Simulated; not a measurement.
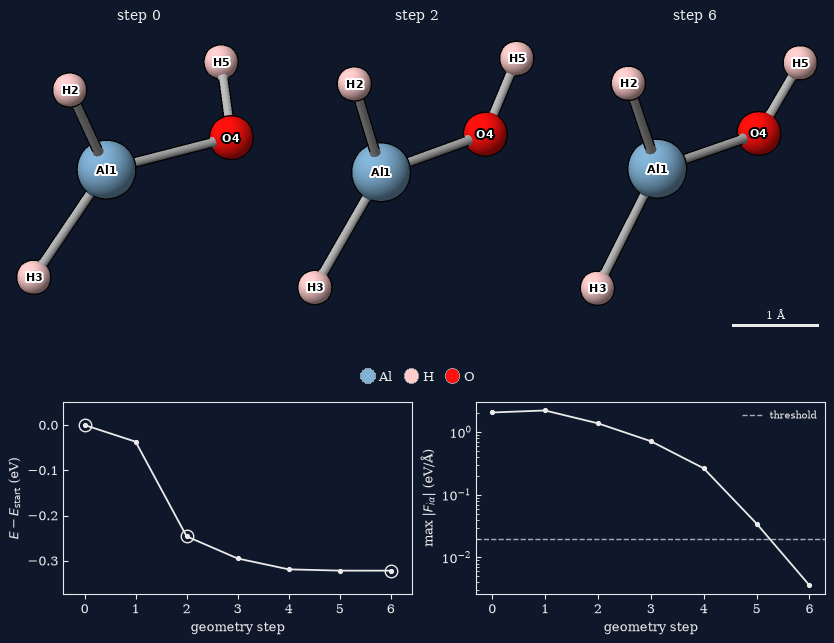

Frames of a relaxation of AlH$_{3}$O, marked on the history of the run. The picture is a ball-and-stick view, seen from a free direction.

The run prepares the start of a later molecular dynamics calculation, from a guessed geometry.

All numbers below come from RKS PBE0-D4/def2-mTZVP. (no spin polarisation; force threshold 0.02 eV/Å; at most 40 steps)

What happens along the run?

The largest move after the best rigid fit is that of O4, 0.42 Å. By element the largest moves are O 0.42 Å, H 0.38 Å, Al 0.08 Å. Near-neighbour distances that change, for instance: Al1–O4 1.780 → 1.703 Å, O4–H5 1.010 → 0.960 Å, Al1–H2 1.560 → 1.588 Å, Al1–H3 1.560 → 1.580 Å. Among the angles between lasting bonds that change: Al1–O4–H5 109.5° → 122.0°, H2–Al1–H3 120.0° → 124.6°, H3–Al1–O4 120.0° → 115.5°. Among other motions, groups turn about Al1–O4 by about 65°. Over 6 geometry steps the energy falls by 0.322 eV. The largest force component goes from 2.1 to 0.0036 eV/Å. The run took 7.8 s on 1 thread of Arm Neoverse V2 (shared host), peak memory 0.11 GiB. From step 0 to 2: O and H atoms move most (0.33 Å), energy −0.246 eV. From step 2 to 6: O4 moves most (0.10 Å), energy −0.076 eV.

```tsv
step	E − E(0), eV	largest force component, eV/Å
0	0.0000	2.0575
1	-0.0368	2.2137
2	-0.2461	1.3814
3	-0.2950	0.7169
4	-0.3190	0.2649
5	-0.3219	0.0348
6	-0.3220	0.0036
```
